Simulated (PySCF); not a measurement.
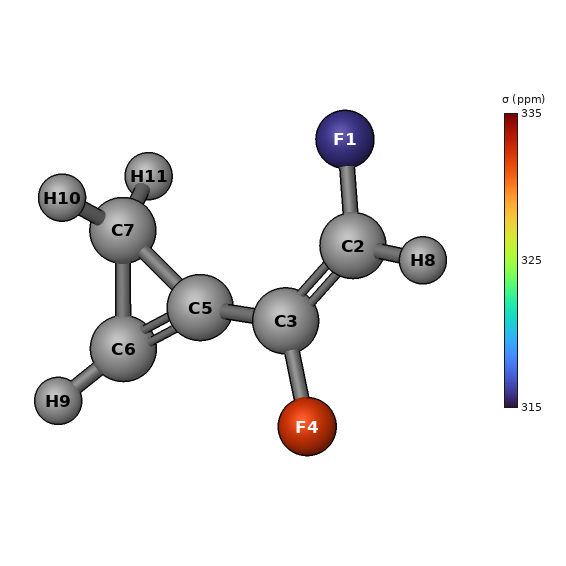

Atoms are coloured by their isotropic NMR shieldings (F only, the others grey). Geometry: a frame of a GFN2-xTB molecular-dynamics simulation, not a minimum. Properties computed with GIAO PBE0/pcSseg-1 NMR shielding, non-relativistic, gas phase (PySCF 2.14.0).

Give the isotropic NMR shieldings of the F atoms atom by atom.

```
atom  σ (ppm)
  F1    315.9
  F4    332.3
```

Cost: the PBE0/pcSseg-1 NMR shielding run behind this (11 atoms in its input) took 33 s of wall time on one thread (processor not recorded).
